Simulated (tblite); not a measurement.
Run report: C6H11F3, geometry relaxation (part 1 of 2)

The run: geometry relaxation of C6H11F3 (1,1,1-trifluorohexane). Method and program: GFN2-xTB geometry optimisation, gas phase (tblite 0.8.0).

It belongs to a series of runs on one base structure; here: constitutional isomer.

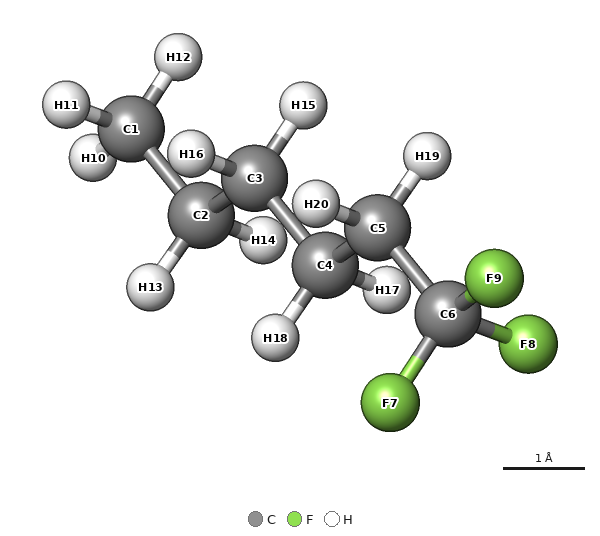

**Figure 1.** The structure as given in the input (ball-and-stick view, seen at a tilt; atoms are numbered from 1 in the order of the input).

**The input**
```
{"job": {"kind": "relax", "xc": "GFN2-xTB", "basis": "xTB"}, "charge": 0, "multiplicity": 1}
C     -3.168800    -0.225000    -0.344800
C     -1.775600    -0.794100    -0.334800
C     -0.711000     0.290400    -0.124400
C      0.692700    -0.282500    -0.117900
C      1.742500     0.801300     0.095400
C      3.142500     0.237900     0.105400
F      3.308200    -0.644200     1.110200
F      3.449400    -0.382300    -1.046700
F      4.057800     1.223000     0.284800
H     -3.916600    -1.021700    -0.481600
H     -3.408800     0.284300     0.596700
H     -3.299300     0.494400    -1.158600
H     -1.700800    -1.536100     0.491400
H     -1.581900    -1.327900    -1.270300
H     -0.805600     1.041100    -0.932600
H     -0.914700     0.823300     0.826500
H      0.885200    -0.815100    -1.048100
H      0.773200    -1.034200     0.697300
H      1.665200     1.544800    -0.712100
H      1.561300     1.333100     1.035900
```

The first line tells a small driver script what to run in tblite; the rest is the geometry in Å.

Run on 1 CPU thread, shared host.

Launch command:
```bash
OMP_NUM_THREADS=1 python <driver script> task.json out
```

**Output**
```
step      E/eV     max force
  0    -889.24645    0.911
  1    -889.28863    0.290
  2    -889.29531    0.167
  3    -889.29994    0.063
  4    -889.30039    0.046
  5    -889.30084    0.037
  6    -889.30105    0.028
  7    -889.30122    0.027
  8    -889.30132    0.024
  9    -889.30140    0.020
 10    -889.30145    0.016
 11    -889.30150    0.017
 12    -889.30155    0.016
 13    -889.30161    0.024
 14    -889.30165    0.019
 15    -889.30168    0.009
```

**Trajectory as extended XYZ (Å, eV, eV/Å), 16 frames, from step=0 to step=15**
```
20
Properties=species:S:1:pos:R:3:forces:R:3 step=0 energy=-889.24645
C    -3.1688   -0.2250   -0.3448   -0.9010   0.1320  -0.0250
C    -1.7756   -0.7941   -0.3348    0.5120  -0.4410   0.5650
C    -0.7110    0.2904   -0.1244   -0.5090   0.4780  -0.0690
C     0.6927   -0.2825   -0.1179    0.1080  -0.6320   0.6190
C     1.7425    0.8013    0.0954   -0.3590   0.4700  -0.2420
C     3.1425    0.2379    0.1054   -0.0570   0.3030   0.1500
F     3.3082   -0.6442    1.1102    0.1970   0.1270  -0.3240
F     3.4494   -0.3823   -1.0467    0.1020   0.0460   0.3220
F     4.0578    1.2230    0.2848   -0.1280  -0.4640  -0.0670
H    -3.9166   -1.0217   -0.4816    0.2880   0.2590   0.0240
H    -3.4088    0.2843    0.5967    0.1540  -0.1140  -0.2170
H    -3.2993    0.4944   -1.1586    0.0570  -0.1070   0.1290
H    -1.7008   -1.5361    0.4914    0.0310   0.3540  -0.4390
H    -1.5819   -1.3279   -1.2703    0.0110   0.0880   0.0690
H    -0.8056    1.0411   -0.9326    0.0650  -0.2940   0.2710
H    -0.9147    0.8233    0.8265    0.1230  -0.3000  -0.3840
H     0.8852   -0.8151   -1.0481    0.0210   0.0560  -0.1290
H     0.7732   -1.0342    0.6973   -0.0260   0.3730  -0.3400
H     1.6652    1.5448   -0.7121    0.1730  -0.1740   0.1130
H     1.5613    1.3331    1.0359    0.1400  -0.1620  -0.0260
20
Properties=species:S:1:pos:R:3:forces:R:3 step=1 energy=-889.28863
C    -3.1817   -0.2231   -0.3452   -0.0340  -0.0350   0.0170
C    -1.7683   -0.8004   -0.3267   -0.1210   0.1260   0.0270
C    -0.7183    0.2972   -0.1254   -0.0520  -0.1360   0.0370
C     0.6942   -0.2915   -0.1091   -0.1130   0.0520  -0.0210
C     1.7373    0.8080    0.0919   -0.1700  -0.0020   0.0140
C     3.1417    0.2422    0.1076   -0.2090   0.1980   0.0330
F     3.3110   -0.6424    1.1055    0.1400   0.0660  -0.1910
F     3.4509   -0.3816   -1.0421    0.0740   0.0270   0.2200
F     4.0560    1.2164    0.2838    0.0260  -0.2260  -0.0200
H    -3.9125   -1.0181   -0.4813    0.0170   0.0250  -0.0170
H    -3.4066    0.2827    0.5936    0.0540  -0.0170  -0.0560
H    -3.2985    0.4929   -1.1567    0.0230  -0.0230   0.0240
H    -1.7004   -1.5310    0.4851    0.0770   0.0590  -0.0720
H    -1.5817   -1.3266   -1.2693    0.0260   0.0850   0.1160
H    -0.8046    1.0369   -0.9288    0.0270  -0.1140   0.0550
H    -0.9129    0.8190    0.8210    0.0410  -0.1280  -0.1470
H     0.8855   -0.8143   -1.0500   -0.0020   0.0740   0.0070
H     0.7728   -1.0288    0.6925    0.0110   0.0460   0.0390
H     1.6676    1.5423   -0.7105    0.0950   0.0020  -0.0880
H     1.5633    1.3308    1.0355    0.0910  -0.0780   0.0240
20
Properties=species:S:1:pos:R:3:forces:R:3 step=2 energy=-889.29531
C    -3.1835   -0.2235   -0.3449    0.0520  -0.0080  -0.0020
C    -1.7695   -0.7990   -0.3255   -0.1310   0.0970  -0.0340
C    -0.7199    0.2958   -0.1249   -0.0050  -0.1350  -0.0150
C     0.6926   -0.2916   -0.1085   -0.0960   0.0570  -0.0590
C     1.7341    0.8087    0.0918   -0.1060  -0.0010   0.0000
C     3.1383    0.2458    0.1083   -0.1450   0.0690   0.0030
F     3.3135   -0.6412    1.1020    0.0920   0.0350  -0.1080
F     3.4522   -0.3811   -1.0381    0.0390   0.0190   0.1370
F     4.0562    1.2121    0.2834    0.0540  -0.0970  -0.0020
H    -3.9118   -1.0173   -0.4815   -0.0350  -0.0260  -0.0230
H    -3.4055    0.2822    0.5924    0.0250   0.0080  -0.0060
H    -3.2980    0.4924   -1.1562    0.0130  -0.0090   0.0080
H    -1.6991   -1.5295    0.4834    0.0650   0.0170  -0.0130
H    -1.5813   -1.3251   -1.2673    0.0200   0.0770   0.0940
H    -0.8041    1.0347   -0.9275    0.0160  -0.0840   0.0200
H    -0.9121    0.8166    0.8181    0.0150  -0.0710  -0.0430
H     0.8855   -0.8130   -1.0500   -0.0080   0.0670   0.0130
H     0.7730   -1.0275    0.6926    0.0110   0.0180   0.0600
H     1.6694    1.5421   -0.7118    0.0670   0.0110  -0.0810
H     1.5649    1.3293    1.0359    0.0570  -0.0420   0.0500
20
Properties=species:S:1:pos:R:3:forces:R:3 step=3 energy=-889.29994
C    -3.1842   -0.2236   -0.3450    0.0150  -0.0030  -0.0050
C    -1.7729   -0.7965   -0.3250   -0.0450  -0.0060  -0.0170
C    -0.7215    0.2920   -0.1254   -0.0030  -0.0450  -0.0200
C     0.6893   -0.2911   -0.1090   -0.0230   0.0070  -0.0230
C     1.7291    0.8097    0.0913   -0.0130   0.0190  -0.0050
C     3.1326    0.2496    0.1089   -0.0030  -0.0450  -0.0110
F     3.3175   -0.6395    1.0969    0.0160  -0.0130   0.0130
F     3.4540   -0.3803   -1.0320   -0.0090  -0.0040  -0.0050
F     4.0577    1.2069    0.2831    0.0370   0.0390   0.0140
H    -3.9121   -1.0174   -0.4823   -0.0420  -0.0280  -0.0180
H    -3.4041    0.2821    0.5914   -0.0010   0.0260   0.0300
H    -3.2974    0.4917   -1.1555    0.0000   0.0150  -0.0200
H    -1.6967   -1.5279    0.4815    0.0330  -0.0030   0.0210
H    -1.5805   -1.3221   -1.2637    0.0070   0.0360   0.0130
H    -0.8033    1.0308   -0.9259    0.0020  -0.0380  -0.0320
H    -0.9111    0.8130    0.8151   -0.0070  -0.0260   0.0360
H     0.8853   -0.8104   -1.0499   -0.0070   0.0370  -0.0090
H     0.7733   -1.0258    0.6939    0.0060   0.0190   0.0380
H     1.6724    1.5421   -0.7145    0.0260   0.0180  -0.0540
H     1.5675    1.3272    1.0375    0.0100  -0.0050   0.0530
20
Properties=species:S:1:pos:R:3:forces:R:3 step=4 energy=-889.30039
C    -3.1843   -0.2237   -0.3450   -0.0150   0.0020   0.0000
C    -1.7739   -0.7963   -0.3251   -0.0160  -0.0180   0.0010
C    -0.7218    0.2910   -0.1257   -0.0130  -0.0130  -0.0040
C     0.6886   -0.2911   -0.1092   -0.0030   0.0020  -0.0030
C     1.7283    0.8102    0.0911    0.0060   0.0190  -0.0030
C     3.1320    0.2495    0.1089    0.0210  -0.0260  -0.0020
F     3.3182   -0.6395    1.0965    0.0060  -0.0140   0.0200
F     3.4541   -0.3802   -1.0314   -0.0120  -0.0070  -0.0210
F     4.0584    1.2068    0.2833    0.0130   0.0280   0.0100
H    -3.9127   -1.0177   -0.4826   -0.0300  -0.0120  -0.0140
H    -3.4039    0.2825    0.5917   -0.0010   0.0180   0.0170
H    -3.2973    0.4918   -1.1557    0.0000   0.0100  -0.0140
H    -1.6959   -1.5277    0.4816    0.0240  -0.0040   0.0180
H    -1.5803   -1.3212   -1.2631    0.0040   0.0210  -0.0080
H    -0.8032    1.0297   -0.9262   -0.0010  -0.0330  -0.0320
H    -0.9111    0.8121    0.8152   -0.0070  -0.0280   0.0260
H     0.8852   -0.8096   -1.0501   -0.0050   0.0270  -0.0160
H     0.7734   -1.0253    0.6945    0.0040   0.0230   0.0250
H     1.6731    1.5423   -0.7156    0.0200   0.0110  -0.0360
H     1.5679    1.3269    1.0385    0.0050  -0.0040   0.0350
20
Properties=species:S:1:pos:R:3:forces:R:3 step=5 energy=-889.30084
C    -3.1849   -0.2237   -0.3451   -0.0360   0.0020   0.0040
C    -1.7751   -0.7967   -0.3251    0.0090  -0.0180   0.0160
C    -0.7225    0.2899   -0.1259   -0.0140   0.0170   0.0100
C     0.6879   -0.2909   -0.1095    0.0170   0.0060   0.0140
C     1.7277    0.8111    0.0910    0.0260   0.0110   0.0010
C     3.1319    0.2489    0.1088    0.0290   0.0060   0.0080
F     3.3190   -0.6398    1.0966   -0.0020  -0.0070   0.0140
F     3.4539   -0.3804   -1.0313   -0.0110  -0.0060  -0.0220
F     4.0592    1.2072    0.2836   -0.0150   0.0000   0.0030
H    -3.9139   -1.0182   -0.4833   -0.0140   0.0120  -0.0060
H    -3.4037    0.2832    0.5923   -0.0030   0.0040  -0.0050
H    -3.2972    0.4922   -1.1562   -0.0010  -0.0010   0.0000
H    -1.6946   -1.5275    0.4820    0.0100  -0.0060   0.0120
H    -1.5800   -1.3199   -1.2628   -0.0020   0.0020  -0.0250
H    -0.8031    1.0279   -0.9273   -0.0060  -0.0270  -0.0240
H    -0.9112    0.8106    0.8158   -0.0080  -0.0250   0.0090
H     0.8850   -0.8081   -1.0506   -0.0030   0.0150  -0.0150
H     0.7736   -1.0242    0.6957    0.0040   0.0240   0.0070
H     1.6743    1.5428   -0.7174    0.0150  -0.0030  -0.0030
H     1.5685    1.3264    1.0401    0.0040  -0.0060   0.0030
20
Properties=species:S:1:pos:R:3:forces:R:3 step=6 energy=-889.30105
C    -3.1857   -0.2237   -0.3450   -0.0250   0.0000   0.0040
C    -1.7756   -0.7971   -0.3248    0.0120  -0.0110   0.0130
C    -0.7231    0.2895   -0.1259   -0.0060   0.0180   0.0110
C     0.6879   -0.2907   -0.1094    0.0190   0.0120   0.0130
C     1.7279    0.8117    0.0909    0.0270   0.0020   0.0030
C     3.1323    0.2487    0.1089    0.0180   0.0130   0.0080
F     3.3194   -0.6401    1.0969   -0.0020   0.0000   0.0040
F     3.4536   -0.3806   -1.0316   -0.0080  -0.0020  -0.0110
F     4.0594    1.2075    0.2839   -0.0180  -0.0110  -0.0010
H    -3.9148   -1.0183   -0.4837   -0.0100   0.0200  -0.0020
H    -3.4037    0.2836    0.5925   -0.0060  -0.0020  -0.0130
H    -3.2972    0.4923   -1.1565   -0.0010  -0.0070   0.0070
H    -1.6937   -1.5276    0.4825    0.0020  -0.0070   0.0060
H    -1.5799   -1.3192   -1.2631   -0.0060  -0.0050  -0.0210
H    -0.8032    1.0265   -0.9282   -0.0100  -0.0210  -0.0150
H    -0.9115    0.8094    0.8164   -0.0100  -0.0180   0.0020
H     0.8848   -0.8071   -1.0512   -0.0020   0.0110  -0.0070
H     0.7738   -1.0232    0.6964    0.0050   0.0220  -0.0010
H     1.6752    1.5430   -0.7184    0.0140  -0.0080   0.0140
H     1.5689    1.3261    1.0410    0.0050  -0.0050  -0.0140
20
Properties=species:S:1:pos:R:3:forces:R:3 step=7 energy=-889.30122
C    -3.1866   -0.2237   -0.3449    0.0000  -0.0050   0.0030
C    -1.7759   -0.7976   -0.3245    0.0090  -0.0040   0.0030
C    -0.7235    0.2894   -0.1258    0.0040   0.0060   0.0060
C     0.6881   -0.2901   -0.1093    0.0120   0.0140   0.0050
C     1.7286    0.8122    0.0910    0.0170  -0.0060   0.0030
C     3.1330    0.2486    0.1091    0.0010   0.0080   0.0030
F     3.3197   -0.6403    1.0972    0.0000   0.0040  -0.0050
F     3.4532   -0.3807   -1.0321   -0.0030   0.0030   0.0030
F     4.0593    1.2076    0.2841   -0.0080  -0.0130  -0.0030
H    -3.9159   -1.0181   -0.4841   -0.0090   0.0200   0.0010
H    -3.4039    0.2840    0.5925   -0.0100  -0.0040  -0.0130
H    -3.2972    0.4924   -1.1566   -0.0010  -0.0100   0.0100
H    -1.6930   -1.5279    0.4831   -0.0050  -0.0080  -0.0020
H    -1.5800   -1.3187   -1.2637   -0.0100  -0.0060  -0.0090
H    -0.8035    1.0250   -0.9294   -0.0130  -0.0120  -0.0050
H    -0.9119    0.8081    0.8170   -0.0110  -0.0060  -0.0010
H     0.8846   -0.8061   -1.0517   -0.0010   0.0090   0.0040
H     0.7741   -1.0220    0.6971    0.0070   0.0160  -0.0050
H     1.6763    1.5430   -0.7190    0.0140  -0.0080   0.0220
H     1.5693    1.3258    1.0415    0.0070   0.0000  -0.0200
```

Time and hardware: a run of the GFN2-xTB geometry optimisation behind this (20 atoms in its input) took 0.07 s on one thread of AMD EPYC 9R45, with a peak memory of 0.18 GiB. The machine was shared with other jobs, which can slow a run.
